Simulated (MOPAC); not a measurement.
# MoHS2OF (SMILES [OH][Mo]([F])(=[S])=[S]): PM7-

What is the adiabatic ionisation energy of MoHS2OF at PM7-? 

Program for the calculation: MOPAC 23.2.5.

2 further runs of the same task are left out: 2 set aside as unsound or not needed.

**1. The structure to begin with**

MoHS2OF: 6 atoms, total charge 0, spin state singlet. SMILES: `[OH][Mo]([F])(=[S])=[S]`. All atoms were displaced at random from a relaxed shape. The run starts from this shape.

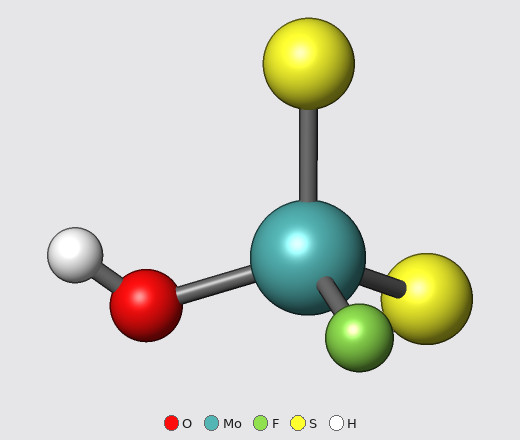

Viewed from a chosen angle; oxygen red, molybdenum teal, fluorine green, sulfur yellow, hydrogen white.

**2. A geometry optimisation at PM7-**

The input, mol.mop:

```
PM7- MULLIK CYCLES=300 BONDS DISP GNORM=0.02 EF AUX(PRECISION=9) THREADS=1
PM7- optimise

O     -1.119003 +1     0.437251 +1     0.855804 +1
Mo     0.247102 +1    -0.306212 +1    -0.161306 +1
F      1.410101 +1    -1.237700 +1     0.895051 +1
S     -0.595759 +1    -1.555968 +1    -1.592357 +1
S      1.263974 +1     1.244769 +1    -1.130267 +1
H     -1.135652 +1     1.350855 +1     1.102781 +1
```

The run is started by

```console
$ mopac mol.mop
```

mol.out:

```text
MOPAC v23.2.5
PM7- CALCULATION RESULTS
[...]
 *  GNORM      - EXIT WHEN GRADIENT NORM DROPS BELOW 0.020
[...]
           Empirical Formula: H O Mo F S2  =     6 atoms
      MOLECULAR POINT GROUP   :   C1
[...]
 CYCLE:     1 TIME:   1.285 TIME LEFT:  2.00D  GRAD.:   116.109 HEAT: -110.3495
[...]
 CYCLE:    36 TIME:   0.008 TIME LEFT:  2.00D  GRAD.:     0.015 HEAT: -125.3014
[...]
     SCF FIELD WAS ACHIEVED
[...]
                              SUM =       -125.30143 KCAL/MOL = FINAL HEAT OF FORMATION
          TOTAL ENERGY            =      -1332.34186 EV
          ELECTRONIC ENERGY       =      -3351.02746 EV
          CORE-CORE REPULSION     =       2018.68560 EV
          COSMO AREA              =        137.93 SQUARE ANGSTROMS
          COSMO VOLUME            =        132.89 CUBIC ANGSTROMS
          GRADIENT NORM           =          0.01513          =       0.00618 PER ATOM
          IONIZATION POTENTIAL    =          8.858004 EV
          HOMO LUMO ENERGIES (EV) =         -8.858 -1.506
          NO. OF FILLED LEVELS    =         16
          MOLECULAR WEIGHT        =        196.0657         POINT GROUP:  Cs
[...]
                             CARTESIAN COORDINATES
   1    O       -1.182522280     0.620747077     0.738403759
   2   Mo        0.233978667    -0.281198255    -0.004607479
   3    F        1.607507117    -1.365156807     0.691701732
   4    S       -0.594776193    -1.507664019    -1.570786898
   5    S        1.315631523     1.168067160    -1.176758401
   6    H       -1.908486058     1.089249748     1.065125643
           Empirical Formula: H O Mo F S2  =     6 atoms
      MOLECULAR POINT GROUP   :   Cs
[...]
              NET ATOMIC CHARGES AND DIPOLE CONTRIBUTIONS
  ATOM NO.   TYPE          CHARGE      No. of ELECS.   s-Pop       p-Pop       d-Pop
    1          O          -0.757157        6.7572     1.69302     5.06413
    2         Mo           1.423647        4.5764     0.19270     0.01284     4.37081
    3          F          -0.499424        7.4994     1.95211     5.54732
    4          S          -0.289293        6.2893     1.93231     4.27854     0.07845
    5          S          -0.289444        6.2894     1.93232     4.27869     0.07844
    6          H           0.411670        0.5883     0.58833
 DIPOLE           X         Y         Z       TOTAL
 POINT-CHG.    -2.732     1.719     1.549     3.580
 HYBRID        -0.104     0.083    -0.067     0.149
 SUM           -2.836     1.803     1.482     3.672
[...]
 * JOB ENDED NORMALLY *
[...]
```

Run time: 6.9 s. Hardware: 1 thread of Intel Xeon Platinum 8259CL at 2.50GHz (Skylake/Cascade Lake), shared host.

Step by step:

```csv
step,energy from the first frame kept (eV),largest force (eV/Å)
0,0.0000,2.9503
2,-0.2528,1.2157
4,-0.3604,1.2912
6,-0.4416,0.4842
8,-0.4749,0.4571
10,-0.5649,0.7019
12,-0.5924,0.2394
14,-0.6167,0.4534
16,-0.6346,0.2594
18,-0.6460,0.0907
20,-0.6468,0.0491
22,-0.6480,0.0227
24,-0.6481,0.0624
26,-0.6483,0.0131
28,-0.6484,0.0107
30,-0.6484,0.0021
32,-0.6484,0.0015
34,-0.6484,0.0006
35,-0.6484,0.0005
```

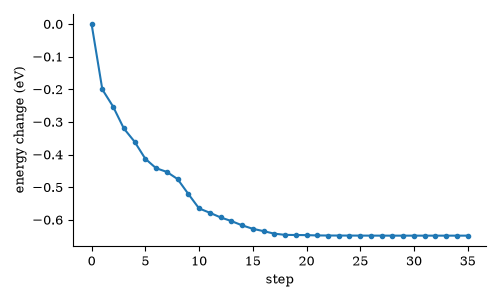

Energy along the run.

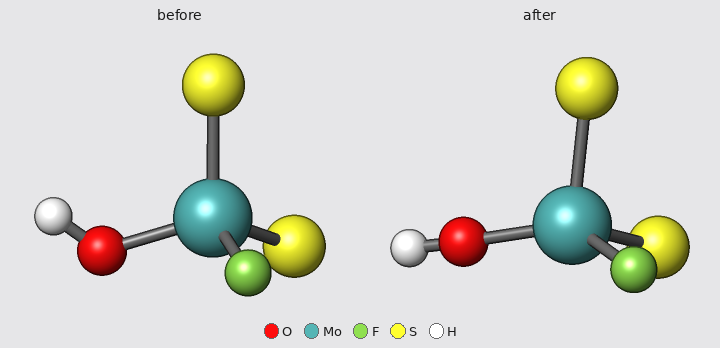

Before and after, at one scale.

After the run. Bond lengths: O1–Mo2 1.836 Å, Mo2–F3 1.883 Å, Mo2–S4 2.155 Å, Mo2–S5 2.155 Å, O1–H6 0.924 Å. Angles: O1–Mo2–F3 134.1°, O1–Mo2–S4 106.1°, O1–Mo2–S5 106.1°, F3–Mo2–S4 102.8°, F3–Mo2–S5 102.8°, S4–Mo2–S5 100.4°, Mo2–O1–H6 176.8°.

**3. The doublet cation: a structure relaxation at PM7-**

The input, fhmoos2.mop:

```
pm7- disp uhf doublet cycles=300 charge=1 gnorm=0.05 aux(precision=6) threads=1
FHMoOS2 charge 1

O     -1.182522 1     0.620747 1     0.738404 1
Mo     0.233979 1    -0.281198 1    -0.004607 1
F      1.607507 1    -1.365157 1     0.691702 1
S     -0.594776 1    -1.507664 1    -1.570787 1
S      1.315632 1     1.168067 1    -1.176758 1
H     -1.908486 1     1.089250 1     1.065126 1
```

The run is started by

```console
$ mopac fhmoos2.mop
```

fhmoos2.out:

```text
MOPAC v23.2.5
PM7- CALCULATION RESULTS
[...]
 *  GNORM      - EXIT WHEN GRADIENT NORM DROPS BELOW 0.050
[...]
           Empirical Formula: H O Mo F S2  =     6 atoms
      MOLECULAR POINT GROUP   :   Cs
[...]
 CYCLE:     1 TIME:   2.559 TIME LEFT:  2.00D  GRAD.:    62.146 HEAT:  73.39142
[...]
 CYCLE:    21 TIME:   0.008 TIME LEFT:  2.00D  GRAD.:     0.047 HEAT:  70.87218
[...]
     SCF FIELD WAS ACHIEVED
[...]
                              SUM =         70.87218 KCAL/MOL = FINAL HEAT OF FORMATION
          TOTAL ENERGY            =      -1323.83497 EV
          ELECTRONIC ENERGY       =      -3357.47112 EV
          CORE-CORE REPULSION     =       2033.63615 EV
          COSMO AREA              =        137.28 SQUARE ANGSTROMS
          COSMO VOLUME            =        133.14 CUBIC ANGSTROMS
          GRADIENT NORM           =          0.04682          =       0.01911 PER ATOM
          IONIZATION POTENTIAL    =         14.235445 EV
          ALPHA SOMO LUMO (EV)    =        -14.235 -6.712
          BETA  SOMO LUMO (EV)    =        -15.076 -8.139
          NO. OF ALPHA ELECTRONS  =         16
          NO. OF BETA  ELECTRONS  =         15
          MOLECULAR WEIGHT        =        196.0657         POINT GROUP:  Cs
[...]
                             CARTESIAN COORDINATES
   1    O       -1.199144003     0.644472418     0.657160179
   2   Mo        0.235302929    -0.295246536     0.084996359
   3    F        1.636605465    -1.375493466     0.619351900
   4    S       -0.558553889    -1.446773274    -1.580196883
   5    S        1.271385983     1.118056036    -1.202951721
   6    H       -1.936256835     1.115302175     1.029526516
           Empirical Formula: H O Mo F S2  =     6 atoms
      MOLECULAR POINT GROUP   :   Cs
[...]
              NET ATOMIC CHARGES AND DIPOLE CONTRIBUTIONS
  ATOM NO.   TYPE          CHARGE      No. of ELECS.   s-Pop       p-Pop       d-Pop
    1          O          -0.721117        6.7211     1.70501     5.01610
    2         Mo           1.394675        4.6053     0.19738     0.01351     4.39443
    3          F          -0.462139        7.4621     1.94908     5.51306
    4          S           0.168933        5.8311     1.92861     3.80892     0.09353
    5          S           0.168580        5.8314     1.92864     3.80926     0.09352
    6          H           0.451068        0.5489     0.54893
 DIPOLE           X         Y         Z       TOTAL
 POINT-CHG.    -2.879     2.303    -1.692     4.057
 HYBRID        -0.080     0.030     0.188     0.207
 SUM           -2.959     2.333    -1.504     4.057
[...]
                    (S**2)  =    0.791081
[...]
 * JOB ENDED NORMALLY *
[...]
```

It took 6.9 s on 1 thread of Intel Xeon Platinum 8259CL at 2.50GHz (Skylake/Cascade Lake), shared host.

Step by step:

```csv
step,energy from the first frame kept (eV),largest force (eV/Å)
0,0.0000,1.9186
1,-0.0029,2.0755
2,-0.0738,0.7068
3,-0.0816,0.6871
4,-0.0944,0.5164
5,-0.0974,0.6521
6,-0.1051,0.1384
7,-0.1065,0.0838
8,-0.1072,0.0749
9,-0.1078,0.0613
10,-0.1086,0.0574
11,-0.1089,0.0224
12,-0.1090,0.0190
13,-0.1092,0.0350
14,-0.1092,0.0098
15,-0.1092,0.0074
16,-0.1092,0.0114
17,-0.1092,0.0075
18,-0.1092,0.0019
19,-0.1092,0.0014
20,-0.1092,0.0013
```

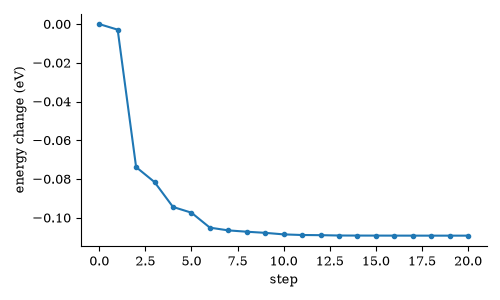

Energy along the run.

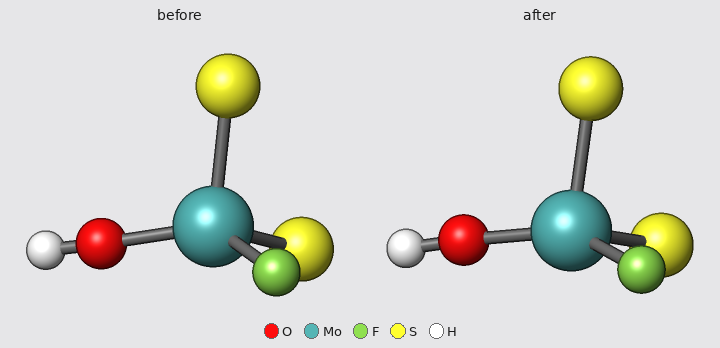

Before and after, at one scale.

After the run. Bond lengths: O1–Mo2 1.808 Å, Mo2–F3 1.848 Å, Mo2–S4 2.175 Å, Mo2–S5 2.175 Å, O1–H6 0.951 Å. Angles: O1–Mo2–F3 144.5°, O1–Mo2–S4 103.2°, O1–Mo2–S5 103.2°, F3–Mo2–S4 100.9°, F3–Mo2–S5 100.9°, S4–Mo2–S5 93.7°, Mo2–O1–H6 175.3°.

**4. Results**

Level: PM7-.

| quantity | value |
| --- | --- |
| run 1, PM7-: total energy at the end | -48.96266 Eh |
| run 1, PM7-: dipole moment | 3.67 D |
| run 1, PM7-: HOMO energy | -8.86 eV |
| run 1, PM7-: LUMO energy | -1.51 eV |
| run 1, PM7-: HOMO–LUMO gap | 7.35 eV |
| run 1, PM7-: heat of formation | -125.3 kcal/mol |
| doublet cation: total energy at the end | -48.65004 Eh |
| doublet cation: HOMO energy (over α and β) | -14.23 eV |
| doublet cation: LUMO energy (over α and β) | -8.14 eV |
| doublet cation: heat of formation | 70.9 kcal/mol |
| doublet cation: ⟨S²⟩ | 0.791 |
| adiabatic ionisation energy (to the doublet cation, no zero-point term) | 8.507 eV |

The adiabatic ionisation energy (to the doublet cation, no zero-point term) is 8.51 eV (821 kJ/mol). The optimisation (run 1, PM7-) took 35 steps and changed the energy by -0.648 eV. The optimisation (doublet cation) took 20 steps and changed the energy by -0.109 eV.
